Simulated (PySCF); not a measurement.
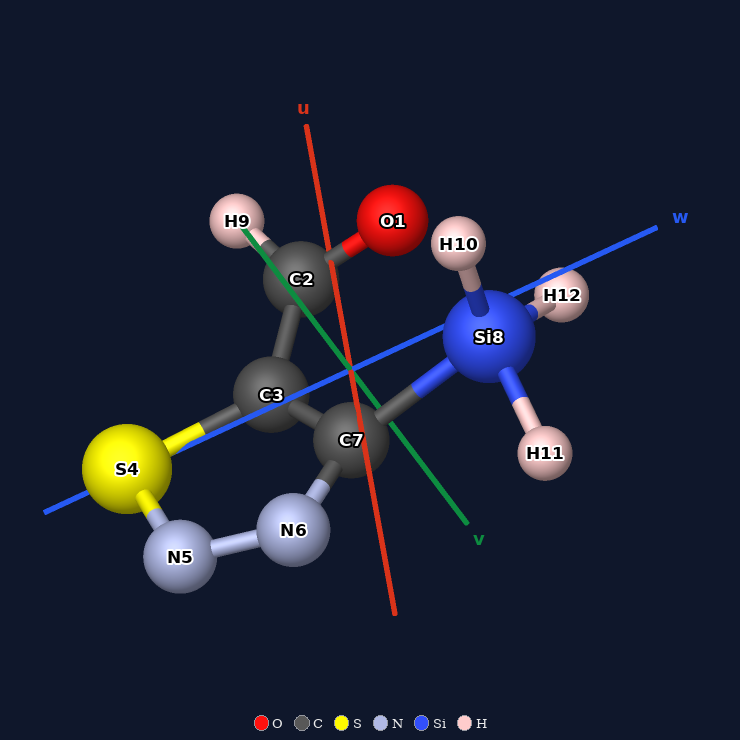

The lines u, v and w are the principal axes of the static dipole polarisability. Geometry: a distorted geometry made from a computed GFN2-xTB structure, not a minimum. Computed with ωB97X-D/def2-SVPD (PySCF 2.14.0).

Question. Along which axis is the molecule most polarisable, and along which least?

Answer. Most along w, least along v.

Question. Give the three principal values.

Answer. u 108.3, v 72.1, w 129.7 bohr³; mean 103.3, anisotropy 50.4 bohr³.

Cost: the TDDFT wB97X-D/def2-SVPD run behind this (12 atoms in its input) took 84 s (wall time) on one thread (processor not recorded).
